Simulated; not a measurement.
SnPH₇: several calculations on one system

Part 1: Relaxation

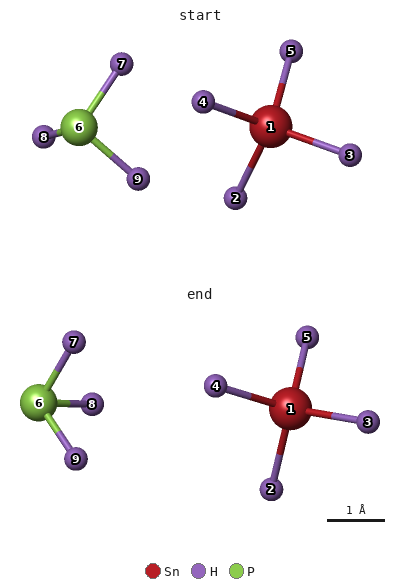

The structure of SnPH7 before (top) and after (bottom) a relaxation, at one scale.

The picture is a ball-and-stick view, seen at a tilt.

The run was meant to prepare an end point of a later path (reaction) calculation, from a guessed geometry; whether the relaxed structure still is that end point isn't judged here.

Level of theory: RKS BHLYP/def2-SVP.

Input file:
```yaml
crystal:
  periodic: [false, false, false]
  atoms:
    - { symbol: Sn, position_ang: [0.304827, -0.037025, -0.208227] }
    - { symbol: H, position_ang: [0.119392, -0.156195, 1.50582] }
    - { symbol: H, position_ang: [1.936761, 0.227242, -0.621987] }
    - { symbol: H, position_ang: [-0.651042, 1.260612, -0.757465] }
    - { symbol: H, position_ang: [-0.239075, -1.489084, -0.915489] }
    - { symbol: P, position_ang: [-2.92323, 0.255092, 1.513857] }
    - { symbol: H, position_ang: [-2.898767, -0.805862, 0.573346] }
    - { symbol: H, position_ang: [-3.684139, -0.476113, 2.460244] }
    - { symbol: H, position_ang: [-1.665228, -0.090766, 2.070102] }
basis:
  gaussian: { orbitals: def2-SVP }
hamiltonian:
  xc: { name: BHLYP }
relax:
  f_tol: 0.03
  max_steps: 50
output:
  orbitals: {}
```

Launched with:
```bash
dft run input.yaml --threads 1 --pin off --max-ram 2048MiB --backend cpu --events-out ev --progress --plain --runs-dir out
```

Summarise the run.

Answer. The largest move after the best rigid fit is that of H9, 1.18 Å. By element the largest moves are H 1.18 Å, P 0.94 Å, Sn 0.35 Å. Some distances before and after: Sn1–H2 1.728 → 1.704 Å. The energy falls by 22.7 kJ/mol in 31 accepted moves (35 points after the start). The largest force component goes from 0.47 to 0.026 eV/Å. The line search rejected the trial steps at points 8, 10, 12, 22 of the run, counted from 0. The forces were under the threshold at step 13 (counted from 0), but the run went on from there.

Part 2: Relaxation

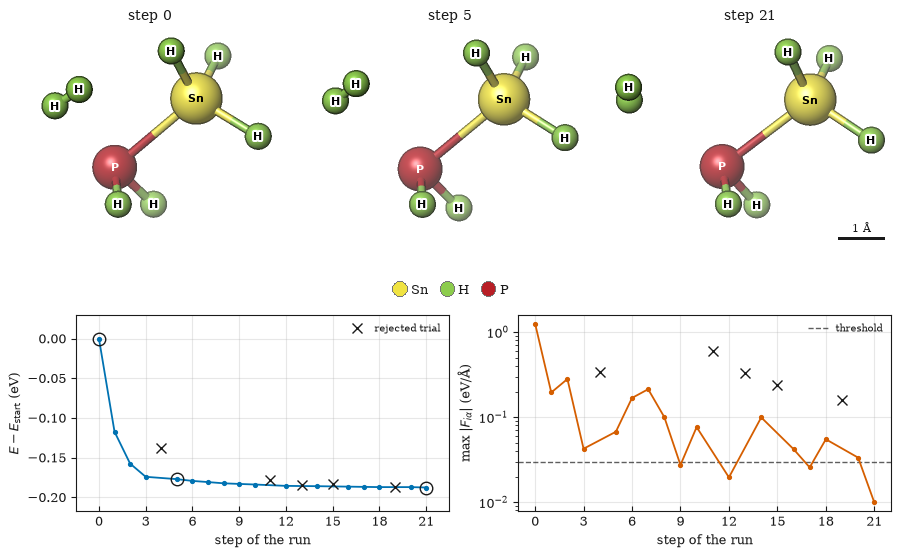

Frames of a relaxation of SnPH₇, marked on the history of the run. The picture is a ball-and-stick view, seen at a tilt.

The run was meant to prepare an end point of a later path (reaction) calculation, from a guessed geometry; whether the relaxed structure still is that end point isn't judged here.

Theory: RKS BHLYP/def2-SVP. (no spin polarisation; force threshold 0.03 eV/Å; at most 50 steps)

What happens along the run?

Answer. An H atom moves most after the best rigid fit: 1.25 Å. Largest moves by element: H 1.25 Å, Sn 0.33 Å, P 0.17 Å. Near-neighbour distances that change, for instance: P–Sn 2.476 → 2.528 Å, H–H 0.716 → 0.754 Å. Among the angles between lasting bonds that change: H–Sn–P 110.6° → 108.3°. Over 16 accepted moves (21 points after the start) the energy falls by 0.188 eV. Largest force component: 1.3 eV/Å at the start, 0.01 eV/Å at the end. The line search rejected the trial steps at points 4, 11, 13, 15, 19 of the run, counted from 0. The forces were under the threshold at step 9 (counted from 0), but the run went on from there. From step 0 to 5: an H atom moves most (0.65 Å), energy −0.177 eV. From step 5 to 21: an H atom moves most (0.63 Å), energy −0.011 eV.

```
step  E − E(0), eV  largest force component, eV/Å      note
   0        0.0000                         1.2550          
   1       -0.1174                         0.1950          
   2       -0.1576                         0.2808          
   3       -0.1742                         0.0425          
   4       -0.1382                         0.3371  rejected
   5       -0.1771                         0.0674          
   6       -0.1794                         0.1682          
   7       -0.1808                         0.2130          
   8       -0.1824                         0.1001          
   9       -0.1832                         0.0274          
  10       -0.1839                         0.0764          
  11       -0.1785                         0.5961  rejected
  12       -0.1856                         0.0196          
  13       -0.1842                         0.3326  rejected
  14       -0.1860                         0.0993          
  15       -0.1837                         0.2417  rejected
  16       -0.1866                         0.0421          
  17       -0.1869                         0.0257          
  18       -0.1872                         0.0550          
  19       -0.1871                         0.1578  rejected
  20       -0.1872                         0.0334          
  21       -0.1877                         0.0100
```

Limits of the set-up: the start holds two separate molecules, 2.2 Å apart at their closest, whose relative position is a soft coordinate and is computed without a dispersion correction.

Part 3: Path

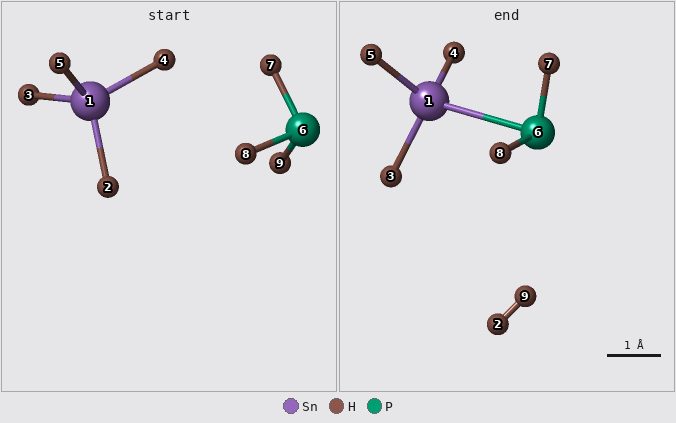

The two relaxed end points of a path for SnPH₇, made up at the start of SnH₄ and PH3. A ball-and-stick model, seen from a free direction.

Theory: RKS BHLYP/def2-SVP.

Set-up: 7 movable images; climbing image; force threshold 0.03 eV/Å; iteration limit 60.

Start:
```xyz
9

Sn    0.6240   -0.1517   -0.2887
H     0.8053   -0.2463    1.4033
H     2.1365    0.1706   -1.0057
H    -0.4667    1.0990   -0.6771
H     0.0215   -1.6326   -0.8789
P    -3.6984    0.0217    2.0010
H    -3.5105   -0.0383    0.5972
H    -3.1251   -1.2543    2.2337
H    -2.4872    0.7199    2.2355
```

End:
```xyz
9

Sn   -0.5747   -0.2105   -0.7113
H     0.0964    0.5016    3.7132
H     0.8982   -0.0446    0.1332
H    -0.7131    1.0398   -1.8644
H    -0.6029   -1.7205   -1.5088
P    -2.4708    0.0312    0.9426
H    -3.4680   -0.3683    0.0176
H    -2.3069   -1.2699    1.4805
H    -0.5588    0.7291    3.4177
```

**Predict the minimum-energy path and its barrier.**

The energy climbs by 72.3 kcal/mol to image 4 and then falls by 71.6 kcal/mol, so the end point sits at +0.7 kcal/mol. Breaking: P6–H9 (1.42 → 1.97 at the top → 3.20 Å), Sn1–H2 (1.70 → 2.01 at the top → 4.53 Å). Forming: H2–H9 (3.53 → 0.97 at the top → 0.75 Å), Sn1–P6 (4.89 → 2.97 at the top → 2.53 Å). The band converged in 31 iterations, with a climbing image at the top. At the top, the vibrational analysis gives one imaginary mode (1745i cm⁻¹), as a transition state must have.

Energies of the converged images:

```csv
image,path (Å),E (kcal/mol)
0,0.00,0.0
1,1.66,0.0
2,3.32,0.3
3,4.97,2.7
4,6.63,72.3
5,8.73,4.2
6,10.83,1.3
7,12.94,1.0
8,15.05,0.7
```

The geometry at the top of the path:

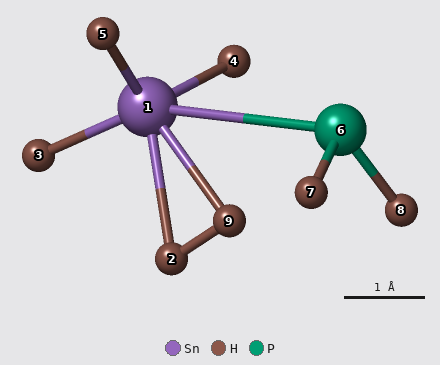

Limits of the set-up: the start holds two separate molecules, 3.5 Å apart at their closest, whose relative position is a soft coordinate and is computed without a dispersion correction.

Wall time of the runs: BHLYP/def2-SVP relaxation (2 runs, 9 atoms), 90 s to 2.3 min each; BHLYP/def2-SVP vibrational analysis, 3 min; BHLYP/def2-SVP path search (9 atoms), 15 min. They ran on one thread of Intel Xeon Platinum 8175M (Skylake/Cascade Lake). The times give a sense of scale, and aren't a controlled comparison. The hosts were shared, and the program was a development build.
